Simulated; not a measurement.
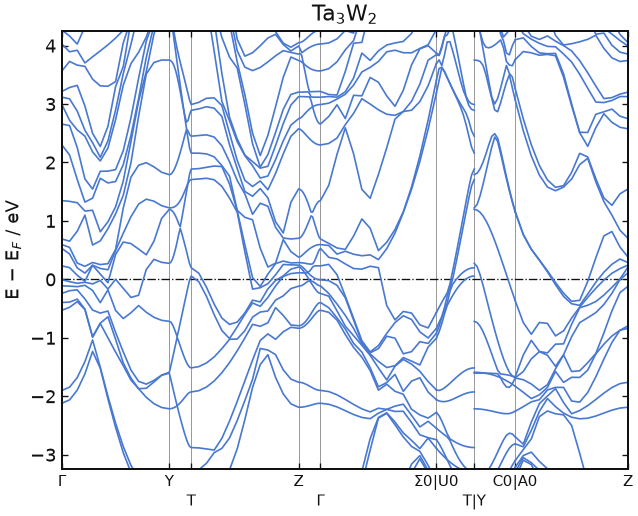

Band structure. Energies are counted from the Fermi level.

Input of the run:

```
crystal:
  lattice:
    - [0.0, 2.3267738, 11.4202129]
    - [1.6248488, 0.0, 11.4202129]
    - [1.6248488, 2.3267738, 0.0]
  atoms:
    - { symbol: Ta, position: [0.0, 0.0, 0.0] }
    - { symbol: Ta, position: [0.197637, 0.197637, 0.802363] }
    - { symbol: Ta, position: [0.802363, 0.802363, 0.197637] }
    - { symbol: W, position: [0.599014, 0.599014, 0.400986] }
    - { symbol: W, position: [0.400986, 0.400986, 0.599014] }
basis:
  ecutwfc: 500
kpoints:
  mp_grid: { grid: [14, 14, 14] }
  band_path:
    path:
      - [[0.0, 0.0, 0.0], [0.5, 0.0, 0.5], [1.0, 0.5, 0.5], [0.5, 0.5, 0.0], [0.0, 0.0, 0.0], [0.0, 0.37697591, 0.37697591]]
      - [[1.0, 0.62302409, 0.62302409], [1.0, 0.5, 0.5]]
      - [[0.5, 0.0, 0.5], [0.5, 0.13314566, 0.63314566]]
      - [[0.5, 0.86685434, 0.36685434], [0.5, 0.5, 0.0]]
    npoints: 14
hamiltonian:
  xc: r2scan
scf:
  occupations: { method: gaussian, width: 0.1 }
  n_extra_bands: 12
output:
  forces: true
  stress: true
  eigenvalues: true
  populations: true
  dos: { projected: true, de: 0.02, nscf_kmesh: { grid: [17, 17, 17] } }
  bader: true
  write_density: true
  write_potential: true
  elf: true
  volumetric_format: npy
```

Run as:
```bash
dft run input.yaml --threads 1 --pin off --max-ram 3072MiB --backend cpu --events-out ev --progress --plain --runs-dir out
```

Metal, semiconductor or insulator?

Answer. A metal: bands cross the Fermi level along this path.

Which levels at Z lie nearest to the Fermi level?

Answer. At Z the nearest levels lie 0.12 eV below and 0.11 eV above the Fermi level.

The structure is an invented one, so it need not be a known or stable phase. Spin-orbit coupling is left out, which matters for W and Ta.

Timing: the r2SCAN single point behind this (5 atoms in its input) needed 3.9 min of wall time on one thread of Intel Xeon 6975P-C (Granite Rapids), with a peak memory of 2.5 GiB. The host was shared with other jobs. The program was a development build.
